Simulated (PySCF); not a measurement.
Spin–spin coupling calculation of C$_{4}$H$_{11}$N

System: C$_{4}$H$_{11}$N (tert-butylamine), SMILES CC(C)(C)N.
Method: KT2/def2-SVP indirect spin-spin coupling, non-relativistic, gas phase (PySCF 2.14.0).

The geometry comes from this level: GFN2-xTB.

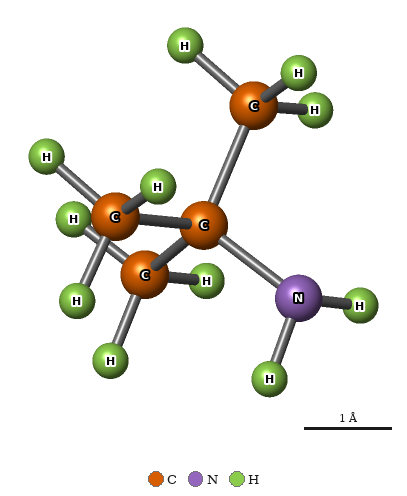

Fig. 1: The structure as given in the input (ball-and-stick view, seen at a tilt). Bond lengths as drawn: C–C 1.53 to 1.54 Å, C–H 1.09 Å, C–N 1.46 Å and H–N 1.01 Å.

## Key numbers

- outcome: converged
- total energy: −217.254534 hartree
- HOMO: −5.12 eV
- LUMO: 0.52 eV
- dipole moment: 1.02 D
- hardware: 1 CPU thread, shared host
- wall time: 26 s
- peak memory: 0.47 GiB

## Notes

Settings chosen away from the usual ones: KT2/def2-SVP.

## The input
```
{"job": {"kind": "j", "xc": "KT2", "basis": "def2-SVP"}, "charge": 0, "multiplicity": 1}
C     -0.833362    -1.097129    -0.479106
C      0.003176     0.044086     0.123922
C     -0.348175     1.362503    -0.568794
C      1.493533    -0.254544    -0.052897
N     -0.243143     0.219331     1.552156
H     -1.896472    -0.904548    -0.339176
H     -0.639701    -1.192793    -1.544445
H     -0.588921    -2.043990     0.000308
H     -1.412392     1.568515    -0.476598
H      0.201423     2.175906    -0.103630
H     -0.093110     1.319190    -1.624225
H      1.750453    -0.305309    -1.107339
H      1.751336    -1.203281     0.413621
H      2.079536     0.530600     0.416546
H     -1.223627     0.418455     1.720173
H     -0.008153    -0.628048     2.058074
```

The first line tells a small driver script what to run in PySCF; the rest is the geometry in Å.

Command:
```bash
OMP_NUM_THREADS=1 python <driver script> task.json out
```

## Output
```
coarse grid: 12232 points
cycle   1  E = -217.1649113423  dE =  1.961e-01  |g| = 6.047e-01  |ddm| = 3.752e+00
cycle   2  E = -217.0464715743  dE =  1.184e-01  |g| = 9.059e-01  |ddm| = 1.891e+00
cycle   3  E = -217.2653111760  dE = -2.188e-01  |g| = 7.767e-02  |ddm| = 1.257e+00
cycle   4  E = -217.2665753353  dE = -1.264e-03  |g| = 2.920e-02  |ddm| = 1.250e-01
cycle   5  E = -217.2667747464  dE = -1.994e-04  |g| = 4.057e-03  |ddm| = 3.307e-02
cycle   6  E = -217.2667776563  dE = -2.910e-06  |g| = 2.223e-03  |ddm| = 7.034e-03
final grid: 114920 points
cycle   7  E = -217.2544876664  dE = -8.035e-05  |g| = 1.353e-02  |ddm| = 7.949e-02
cycle   8  E = -217.2544226483  dE =  6.502e-05  |g| = 2.077e-02  |ddm| = 3.970e-02
cycle   9  E = -217.2545337488  dE = -1.111e-04  |g| = 1.311e-03  |ddm| = 2.538e-02
cycle  10  E = -217.2545341550  dE = -4.062e-07  |g| = 2.088e-04  |ddm| = 1.549e-03
cycle  11  E = -217.2545341658  dE = -1.072e-08  |g| = 6.880e-05  |ddm| = 3.475e-04
cycle  12  E = -217.2545341668  dE = -1.046e-09  |g| = 2.127e-05  |ddm| = 1.026e-04
cycle  13  E = -217.2545341669  dE = -1.034e-10  |g| = 3.527e-06  |ddm| = 2.420e-05
```

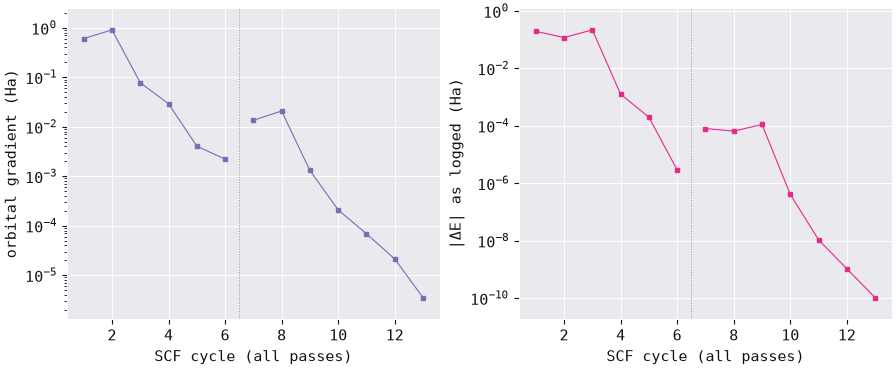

Fig. 2: Convergence of the self-consistent field: orbital gradient and size of the energy change against the SCF cycle. The dotted line marks the change from a coarse to the final integration grid. The first 6 cycles use a coarse grid, the final grid takes over at cycle 7, and the field converges after 13 cycles in all.

```
converged SCF energy = -217.2545341669

Indirect spin-spin couplings (Hz)
  i      j    bonds     total        FC       PSO       DSO        SD
  0 C    1 C    1     66.581    66.868    -0.537     0.251         -
  0 C    2 C    2      4.518     4.665    -0.156     0.009         -
  0 C    3 C    2      4.362     4.508    -0.156     0.009         -
  0 C    4 N    2      2.000     1.600     0.335     0.004     0.061
  0 C    5 H    1    166.886   165.356     0.769     0.760         -
  0 C    6 H    1    157.746   156.213     0.780     0.754         -
  0 C    7 H    1    166.818   165.290     0.769     0.759         -
  0 C    8 H    3      2.506     2.499    -0.031     0.039         -
  0 C    9 H    3      9.156     9.317     0.300    -0.460         -
  0 C   10 H    3      0.133     0.131    -0.005     0.007         -
  0 C   11 H    3      0.157     0.154    -0.006     0.009         -
  0 C   12 H    3      2.456     2.450    -0.028     0.034         -
  0 C   13 H    3      9.189     9.349     0.300    -0.460         -
  0 C   14 H    3      0.468     0.479     0.003    -0.014         -
  0 C   15 H    3      0.309     0.328     0.003    -0.022         -
  1 C    2 C    1     73.616    73.919    -0.556     0.253         -
  1 C    3 C    1     73.604    73.909    -0.557     0.253         -
  1 C    4 N    1    -16.250   -15.786     0.187    -0.106    -0.546
  1 C    5 H    2     -6.512    -6.540     0.024     0.004         -
  1 C    6 H    2     -5.259    -5.328     0.061     0.008         -
  1 C    7 H    2     -6.490    -6.515     0.022     0.003         -
  1 C    8 H    2     -6.773    -6.791     0.020    -0.002         -
  1 C    9 H    2     -7.341    -7.385     0.033     0.010         -
  1 C   10 H    2     -4.604    -4.653     0.045     0.005         -
  1 C   11 H    2     -4.615    -4.664     0.044     0.005         -
  1 C   12 H    2     -6.744    -6.762     0.022    -0.003         -
  1 C   13 H    2     -7.345    -7.387     0.031     0.011         -
  1 C   14 H    2     -3.159    -3.195     0.238    -0.202         -
  1 C   15 H    2     -3.176    -3.212     0.238    -0.202         -
  2 C    3 C    2     -1.543    -1.414    -0.138     0.009         -
  2 C    4 N    2     -6.986    -7.105     0.091    -0.005     0.033
  2 C    5 H    3      1.979     1.972    -0.013     0.020         -
  2 C    6 H    3      0.395     0.388    -0.020     0.026         -
  2 C    7 H    3      8.591     8.756     0.292    -0.457         -
  2 C    8 H    1    163.797   162.223     0.801     0.773         -
  2 C    9 H    1    168.460   167.029     0.667     0.764         -
  2 C   10 H    1    162.835   161.294     0.777     0.764         -
  2 C   11 H    3      1.874     1.861    -0.020     0.033         -
  2 C   12 H    3      9.717     9.879     0.299    -0.461         -
  2 C   13 H    3      1.523     1.521    -0.018     0.019         -
  2 C   14 H    3      0.547     0.524     0.009     0.015         -
  2 C   15 H    3     11.413    11.622     0.400    -0.609         -
  3 C    4 N    2     -6.730    -6.847     0.090    -0.005     0.032
  3 C    5 H    3      8.493     8.658     0.292    -0.457         -
  3 C    6 H    3      0.290     0.289    -0.015     0.016         -
  3 C    7 H    3      2.128     2.117    -0.017     0.028         -
  3 C    8 H    3      9.773     9.935     0.300    -0.461         -
  3 C    9 H    3      1.486     1.485    -0.015     0.016         -
  3 C   10 H    3      1.919     1.905    -0.020     0.035         -
  3 C   11 H    1    162.862   161.321     0.778     0.763         -
  3 C   12 H    1    163.944   162.370     0.801     0.772         -
  3 C   13 H    1    168.216   166.782     0.671     0.764         -
  3 C   14 H    3     11.392    11.601     0.400    -0.609         -
  3 C   15 H    3      0.687     0.660     0.003     0.023         -
  4 N    5 H    3     -0.284    -0.348     0.018     0.017     0.030
  4 N    6 H    3     -0.993    -1.122    -0.054     0.199    -0.015
  4 N    7 H    3     -0.233    -0.300     0.018     0.020     0.028
  4 N    8 H    3     -1.029    -0.990    -0.066     0.003     0.024
  4 N    9 H    3     -1.156    -1.177     0.038    -0.037     0.020
  4 N   10 H    3     -8.506    -8.593    -0.105     0.195    -0.003
  4 N   11 H    3     -8.433    -8.519    -0.106     0.195    -0.003
  4 N   12 H    3     -1.067    -1.027    -0.067     0.003     0.024
  4 N   13 H    3     -1.130    -1.150     0.035    -0.036     0.021
  4 N   14 H    1    -79.920   -77.039    -2.440    -0.329    -0.111
  4 N   15 H    1    -79.947   -77.065    -2.441    -0.329    -0.112
  5 H    6 H    2    -12.923   -12.465     1.914    -2.372         -
  5 H    7 H    2    -12.329   -11.891     1.920    -2.359         -
  5 H    9 H    4     -0.797    -0.323     1.088    -1.562         -
  5 H   10 H    4     -0.515    -0.324     0.425    -0.616         -
  5 H   11 H    4     -0.591    -0.093     1.089    -1.586         -
  5 H   12 H    4     -0.734    -0.240     1.074    -1.567         -
  5 H   13 H    4      2.839     3.422     1.334    -1.917         -
  5 H   15 H    4     -0.504    -0.256     0.475    -0.723         -
  6 H    7 H    2    -12.928   -12.469     1.915    -2.373         -
  6 H    8 H    4     -0.516    -0.370     0.296    -0.442         -
  6 H    9 H    4     -0.451     0.047     1.117    -1.615         -
  6 H   10 H    4      0.204    -0.171    -0.907     1.281         -
  6 H   11 H    4      0.191    -0.173    -0.884     1.249         -
  6 H   12 H    4     -0.517    -0.353     0.337    -0.502         -
  6 H   13 H    4     -0.517    -0.020     1.114    -1.611         -
  6 H   14 H    4     -1.418    -0.858     1.168    -1.728         -
  6 H   15 H    4     -1.438    -0.870     1.181    -1.750         -
  7 H    8 H    4     -0.716    -0.218     1.085    -1.584         -
  7 H    9 H    4      2.855     3.439     1.336    -1.920         -
  7 H   10 H    4     -0.609    -0.116     1.078    -1.571         -
  7 H   11 H    4     -0.511    -0.335     0.390    -0.566         -
  7 H   13 H    4     -0.768    -0.293     1.092    -1.567         -
  7 H   14 H    4     -0.495    -0.245     0.480    -0.730         -
  8 H    9 H    2    -12.772   -12.323     1.917    -2.366         -
  8 H   10 H    2    -12.778   -12.322     1.936    -2.392         -
  8 H   11 H    4     -0.559    -0.072     1.075    -1.562         -
  8 H   12 H    4      2.806     3.394     1.334    -1.923         -
  8 H   13 H    4     -0.844    -0.342     1.113    -1.614         -
  8 H   14 H    4      0.157    -0.304    -1.044     1.504         -
  8 H   15 H    4     -1.046    -0.408     1.448    -2.086         -
  9 H   10 H    2    -12.729   -12.231     1.947    -2.446         -
  9 H   11 H    4     -0.534    -0.363     0.371    -0.542         -
  9 H   12 H    4     -0.850    -0.349     1.111    -1.611         -
  9 H   14 H    4     -0.459    -0.300     0.349    -0.508         -
  9 H   15 H    4     -0.957    -0.308     1.403    -2.052         -
 10 H   12 H    4     -0.545    -0.058     1.077    -1.565         -
 10 H   13 H    4     -0.532    -0.368     0.357    -0.522         -
 10 H   14 H    4     -0.997    -0.426     1.236    -1.807         -
 10 H   15 H    4      2.954     3.651     1.567    -2.264         -
 11 H   12 H    2    -12.787   -12.331     1.936    -2.392         -
 11 H   13 H    2    -12.800   -12.304     1.944    -2.440         -
 11 H   14 H    4      2.964     3.662     1.568    -2.266         -
 11 H   15 H    4     -0.983    -0.414     1.232    -1.801         -
 12 H   13 H    2    -12.753   -12.304     1.917    -2.366         -
 12 H   14 H    4     -1.030    -0.396     1.439    -2.073         -
 12 H   15 H    4      0.165    -0.305    -1.067     1.538         -
 13 H   14 H    4     -0.961    -0.308     1.412    -2.065         -
 13 H   15 H    4     -0.455    -0.305     0.330    -0.480         -
 14 H   15 H    2     -7.226    -7.139     4.025    -4.112         -
```

Hardware: one thread of Intel Xeon at 2.7 GHz. The machine was shared with other jobs.
